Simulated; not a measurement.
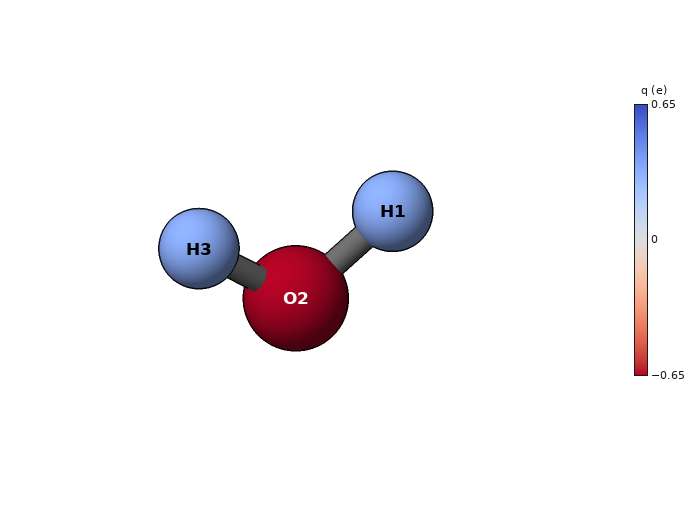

Atoms are coloured by their Mulliken charges. The computed structure is the end point of a PBE0-D4/def2-TZVP optimisation. Level of theory: RKS PBE0-D4/def2-TZVP.

Give the Mulliken charges atom by atom.

```tsv
atom	value (e)
H1	0.32
O2	−0.65
H3	0.32
```

Mulliken values depend strongly on the basis set and can even reverse the polarity of a bond.

Time and hardware: the PBE0-D4/def2-TZVP vibrational analysis behind this (3 atoms in its input) took 0.96 s of wall time on 2 threads of Arm Neoverse V2. The host was shared, so the time is rough. The program was a development build.
